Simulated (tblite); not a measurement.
## Geometry relaxation of C₅H₇NOSi

System: C₅H₇NOSi, SMILES C#CC(=C)NC(=O)[SiH3].
Method: GFN2-xTB geometry optimisation, gas phase (tblite 0.8.0).

It belongs to a series of runs on one base structure; here: C-C bond made double.

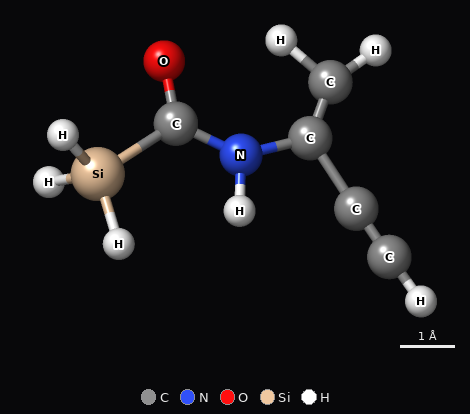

*The structure as given in the input (ball-and-stick view, seen at an oblique angle).*

Bond lengths as drawn: C–C 1.11 to 1.60 Å, C–H 1.03 to 1.21 Å, C–N 1.36 to 1.40 Å, C–O 1.24 Å, C–Si 1.88 Å, H–N 1.11 Å and H–Si 1.45 to 1.47 Å.

### The input
```
{"job": {"kind": "relax", "xc": "GFN2-xTB", "basis": "xTB"}, "charge": 0, "multiplicity": 1}
C      1.046400     3.145000    -0.495000
C      0.408800     2.337700    -0.073200
C     -0.486500     1.184700     0.572900
C     -1.375000     1.314000     1.380000
N     -0.032300    -0.009400    -0.000600
C     -0.315300    -1.335300     0.046200
O     -1.201600    -1.820200     0.769200
Si     0.669600    -2.551400    -0.989600
H      1.610000     3.917300    -0.885300
H     -1.856300     0.235200     1.642300
H     -1.913900     1.987800     2.045900
H      0.791900     0.205900    -0.709700
H      1.732300    -1.889200    -1.711100
H      1.224500    -3.630300    -0.179100
H     -0.307100    -3.083700    -1.951600
```

The first line tells a small driver script what to run in tblite; the rest is the geometry in Å.

Run as:
```bash
OMP_NUM_THREADS=1 python <driver script> task.json out
```

### Output
```
step      E/eV     max force
  0    -620.68103   15.724
  1    -618.82251   22.494
  2    -622.16184    5.107
  3    -622.46405    4.120
  4    -622.61860    0.999
  5    -622.65656    0.817
  6    -622.76353    0.874
  7    -622.78890    0.713
  8    -622.82574    0.508
  9    -622.83831    0.367
 10    -622.84765    0.251
 11    -622.85381    0.238
 12    -622.85854    0.208
 13    -622.86296    0.186
 14    -622.86584    0.159
 15    -622.86750    0.133
 16    -622.86872    0.106
 17    -622.87007    0.103
 18    -622.87164    0.104
 19    -622.87333    0.103
 20    -622.87500    0.111
 21    -622.87687    0.149
 22    -622.87919    0.216
 23    -622.88180    0.208
 24    -622.88379    0.107
 25    -622.88487    0.106
 26    -622.88574    0.101
 27    -622.88702    0.158
 28    -622.88846    0.158
 29    -622.88949    0.083
 30    -622.88998    0.045
 31    -622.89031    0.062
 32    -622.89084    0.105
 33    -622.89170    0.131
 34    -622.89274    0.109
 35    -622.89359    0.068
 36    -622.89420    0.062
 37    -622.89470    0.065
 38    -622.89517    0.070
 39    -622.89554    0.081
 40    -622.89583    0.046
 41    -622.89611    0.056
 42    -622.89649    0.052
 43    -622.89683    0.049
 44    -622.89709    0.033
 45    -622.89730    0.031
 46    -622.89749    0.036
 47    -622.89769    0.037
 48    -622.89788    0.047
 49    -622.89806    0.038
 50    -622.89822    0.041
 51    -622.89836    0.028
 52    -622.89848    0.035
 53    -622.89859    0.042
 54    -622.89871    0.038
 55    -622.89881    0.030
 56    -622.89886    0.019
 57    -622.89888    0.014
 58    -622.89890    0.012
 59    -622.89892    0.012
 60    -622.89893    0.007
```

### Trajectory as extended XYZ (Å, eV, eV/Å), 7 of the 61 frames kept, from step=0 to step=60
```
15
Properties=species:S:1:pos:R:3:forces:R:3 step=0 energy=-620.68103
C     1.0464    3.1450   -0.4950    6.5920   8.4480  -4.3830
C     0.4088    2.3377   -0.0732   -9.1350 -11.0910   6.3860
C    -0.4865    1.1847    0.5729    8.5960   1.9140  -7.4430
C    -1.3750    1.3140    1.3800   -8.6890  -2.3460   7.6170
N    -0.0323   -0.0094   -0.0006    2.8000   0.2070  -2.6070
C    -0.3153   -1.3353    0.0462   -1.5370   0.0820   1.7130
O    -1.2016   -1.8202    0.7692    0.8430   0.6450  -0.7280
Si    0.6696   -2.5514   -0.9896   -0.1050  -0.8090  -0.5200
H     1.6100    3.9173   -0.8853    0.5170   0.5730  -0.3730
H    -1.8563    0.2352    1.6423    0.8350   2.0320  -0.4370
H    -1.9139    1.9878    2.0459    0.8720   0.4670  -0.9210
H     0.7919    0.2059   -0.7097   -1.9640  -0.5470   1.6790
H     1.7323   -1.8892   -1.7111    0.3360   0.3240  -0.1740
H     1.2245   -3.6303   -0.1791   -0.0720   0.0860   0.0970
H    -0.3071   -3.0837   -1.9516    0.1110   0.0150   0.0940
15
Properties=species:S:1:pos:R:3:forces:R:3 step=10 energy=-622.84765
C     0.9918    3.1211   -0.4574   -0.0020   0.0770   0.0360
C     0.2684    2.3246    0.0807    0.1000  -0.1900  -0.1300
C    -0.4346    1.1668    0.5302    0.0610   0.0770  -0.0090
C    -1.4210    1.1713    1.4261    0.0110  -0.0180  -0.0730
N     0.0527   -0.0026   -0.0891    0.0370   0.0240   0.0180
C    -0.3127   -1.3049    0.0715    0.1280   0.0320  -0.1730
O    -1.2050   -1.6856    0.8011   -0.0950  -0.0100   0.1350
Si    0.6581   -2.5650   -1.0134   -0.0060  -0.0910  -0.0490
H     1.5911    3.8823   -0.8753   -0.1690  -0.0820   0.1310
H    -1.8840    0.2344    1.6774   -0.1030   0.1290   0.1530
H    -1.7619    2.0837    1.8839    0.0140  -0.0800  -0.0310
H     0.8099    0.1599   -0.7325    0.1090   0.0850  -0.0890
H     1.7456   -1.8567   -1.7141   -0.1000  -0.0150   0.0610
H     1.2057   -3.6152   -0.1591   -0.0420   0.0530   0.0000
H    -0.3086   -3.1059   -1.9688    0.0600   0.0090   0.0210
15
Properties=species:S:1:pos:R:3:forces:R:3 step=20 energy=-622.87500
C     0.9737    3.1385   -0.4297   -0.0470   0.0150   0.0330
C     0.2813    2.2902    0.0649   -0.0130   0.0020   0.0000
C    -0.4224    1.1379    0.5209    0.0600  -0.0100  -0.0130
C    -1.4111    1.1712    1.4164    0.0220   0.0270  -0.0570
N     0.0833   -0.0201   -0.1029    0.0000   0.0340   0.0120
C    -0.2958   -1.3187    0.0560   -0.0820   0.0750  -0.0060
O    -1.1879   -1.6653    0.8069    0.0300  -0.0760  -0.0030
Si    0.6467   -2.5985   -1.0259   -0.0050   0.0450   0.0280
H     1.5420    3.9279   -0.8275   -0.0530  -0.0090   0.0560
H    -1.9179    0.2765    1.7299    0.0620   0.0350  -0.0340
H    -1.7311    2.1070    1.8406    0.0340   0.0020  -0.0220
H     0.8322    0.1690   -0.7550   -0.0130  -0.0530   0.0130
H     1.7206   -1.8530   -1.7045   -0.0280  -0.0750   0.0000
H     1.1880   -3.6182   -0.1334   -0.0230  -0.0020  -0.0530
H    -0.3058   -3.1366   -1.9957    0.0570  -0.0100   0.0450
15
Properties=species:S:1:pos:R:3:forces:R:3 step=30 energy=-622.88998
C     0.9301    3.2095   -0.3820    0.0050  -0.0010   0.0010
C     0.3016    2.2815    0.0476   -0.0310   0.0320  -0.0010
C    -0.3956    1.1267    0.4991    0.0270  -0.0020   0.0010
C    -1.3828    1.1981    1.3932    0.0170  -0.0100  -0.0130
N     0.0899   -0.0451   -0.1069    0.0140   0.0110  -0.0210
C    -0.3061   -1.3387    0.0555   -0.0070   0.0170  -0.0160
O    -1.1881   -1.6846    0.8175    0.0040   0.0020  -0.0160
Si    0.6347   -2.6226   -1.0268   -0.0050  -0.0230   0.0180
H     1.4649    4.0396   -0.7367   -0.0140   0.0140   0.0150
H    -1.8970    0.3203    1.7362    0.0020   0.0040  -0.0210
H    -1.6784    2.1549    1.7866   -0.0040  -0.0290   0.0180
H     0.8374    0.1189   -0.7657    0.0190   0.0050  -0.0160
H     1.7160   -1.9065   -1.7215   -0.0180  -0.0190   0.0260
H     1.1570   -3.6480   -0.1345    0.0270  -0.0210   0.0160
H    -0.2879   -3.1960   -2.0004   -0.0370   0.0210   0.0080
15
Properties=species:S:1:pos:R:3:forces:R:3 step=40 energy=-622.89583
C     0.9096    3.2533   -0.3576   -0.0020   0.0060   0.0000
C     0.3053    2.2950    0.0388   -0.0140   0.0040   0.0020
C    -0.3799    1.1276    0.4757    0.0370  -0.0080   0.0210
C    -1.3627    1.1899    1.3761    0.0060  -0.0010  -0.0210
N     0.1050   -0.0442   -0.1310    0.0020  -0.0070  -0.0140
C    -0.3003   -1.3331    0.0461   -0.0090  -0.0100  -0.0010
O    -1.1955   -1.6611    0.8014    0.0000  -0.0090   0.0080
Si    0.6228   -2.6520   -1.0071    0.0020   0.0160  -0.0030
H     1.4194    4.1101   -0.6852   -0.0040  -0.0040   0.0050
H    -1.8797    0.3094    1.7075    0.0110   0.0100  -0.0030
H    -1.6528    2.1419    1.7849   -0.0140  -0.0230   0.0000
H     0.8588    0.1055   -0.7862    0.0080   0.0360  -0.0030
H     1.7110   -1.9585   -1.7067    0.0320   0.0160  -0.0290
H     1.1616   -3.6787   -0.1252   -0.0350  -0.0060   0.0300
H    -0.3270   -3.1971   -1.9704   -0.0190  -0.0190   0.0100
15
Properties=species:S:1:pos:R:3:forces:R:3 step=50 energy=-622.89822
C     0.8973    3.2774   -0.3435   -0.0070  -0.0060   0.0060
C     0.3083    2.3046    0.0404    0.0090   0.0120   0.0000
C    -0.3653    1.1285    0.4701   -0.0020   0.0050   0.0070
C    -1.3507    1.1806    1.3683   -0.0190   0.0000  -0.0180
N     0.1200   -0.0392   -0.1433   -0.0010  -0.0050   0.0000
C    -0.2902   -1.3265    0.0327    0.0190  -0.0090   0.0110
O    -1.1840   -1.6536    0.7905   -0.0020   0.0040  -0.0030
Si    0.6215   -2.6610   -1.0075   -0.0330   0.0110   0.0220
H     1.3940    4.1457   -0.6596    0.0030   0.0020  -0.0040
H    -1.8649    0.2954    1.6900    0.0080  -0.0040   0.0100
H    -1.6524    2.1269    1.7808    0.0030  -0.0050   0.0040
H     0.8729    0.1135   -0.7991    0.0010   0.0180   0.0010
H     1.7172   -1.9878   -1.7170    0.0100  -0.0190  -0.0170
H     1.1228   -3.6835   -0.0984    0.0090   0.0040   0.0100
H    -0.3511   -3.2131   -1.9433    0.0020  -0.0090  -0.0270
15
Properties=species:S:1:pos:R:3:forces:R:3 step=60 energy=-622.89893
C     0.8935    3.2863   -0.3379    0.0020  -0.0010  -0.0020
C     0.3082    2.3105    0.0437   -0.0030  -0.0040   0.0000
C    -0.3627    1.1313    0.4699   -0.0010  -0.0010   0.0040
C    -1.3511    1.1776    1.3650   -0.0010   0.0010   0.0030
N     0.1266   -0.0346   -0.1448   -0.0030   0.0000  -0.0040
C    -0.2846   -1.3219    0.0294    0.0070  -0.0010   0.0010
O    -1.1779   -1.6482    0.7887   -0.0010   0.0010  -0.0050
Si    0.6157   -2.6659   -1.0074   -0.0030   0.0030   0.0030
H     1.3887    4.1554   -0.6546    0.0000   0.0010   0.0020
H    -1.8586    0.2887    1.6875   -0.0010   0.0020   0.0020
H    -1.6561    2.1210    1.7813   -0.0010   0.0020   0.0000
H     0.8781    0.1224   -0.8012    0.0010   0.0000   0.0000
H     1.7177   -2.0145   -1.7280    0.0040  -0.0020  -0.0030
H     1.1117   -3.6790   -0.0843    0.0010   0.0000  -0.0010
H    -0.3538   -3.2211   -1.9460   -0.0010  -0.0010   0.0020
```

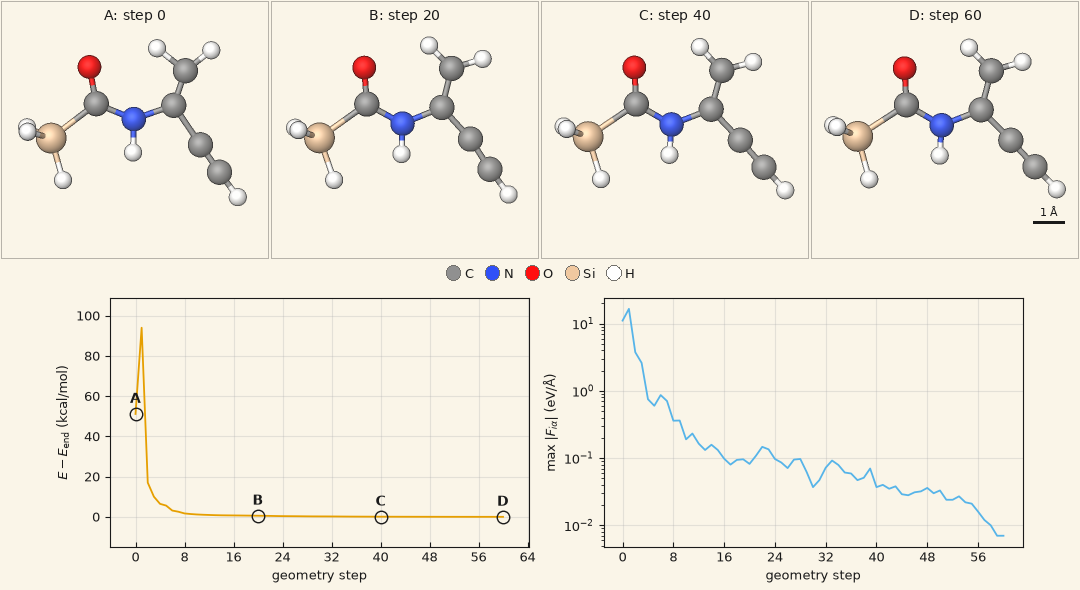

*Frames of the relaxation (ball-and-stick view, seen at a tilt) above the curves, on which the letters mark them (steps are counted from 0).*

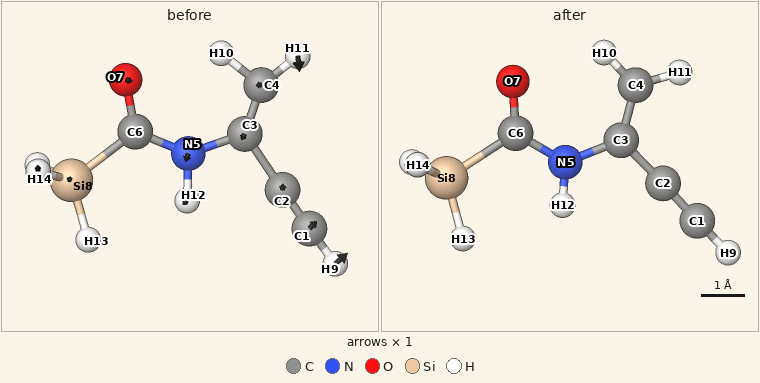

*Before (left) and after (right) the relaxation, at one scale (ball-and-stick view, seen at a tilt). The black arrows give the displacements, at true length.*

The largest moves after the best rigid fit, 0.40 Å, are those of H9 and H11. By element the largest moves are H 0.40 Å, C 0.26 Å, N 0.22 Å, O 0.18 Å, Si 0.13 Å. Among the contacts that change: C2–C3 1.596 → 1.422 Å, C4–H10 1.210 → 1.073 Å, C3–C4 1.207 → 1.334 Å, N5–H12 1.108 → 1.010 Å. Among the angles that change: C3–C4–H11 147.0° → 120.0°, H10–C4–H11 102.8° → 118.4°, C3–C4–H10 110.0° → 121.5°. Over 60 geometry steps the energy falls by 51.1 kcal/mol. Largest force component: 11 eV/Å at the start, 0.007 eV/Å at the end. (Atoms are counted from 1 in the order of the input.)

### Results in brief

- outcome: converged
- total energy: −622.8989 eV
- hardware: 1 CPU thread, shared host
- wall time: 0.69 s
- peak memory: 0.18 GiB

Hardware used: one thread of Arm Neoverse N1. The machine was shared with other jobs.
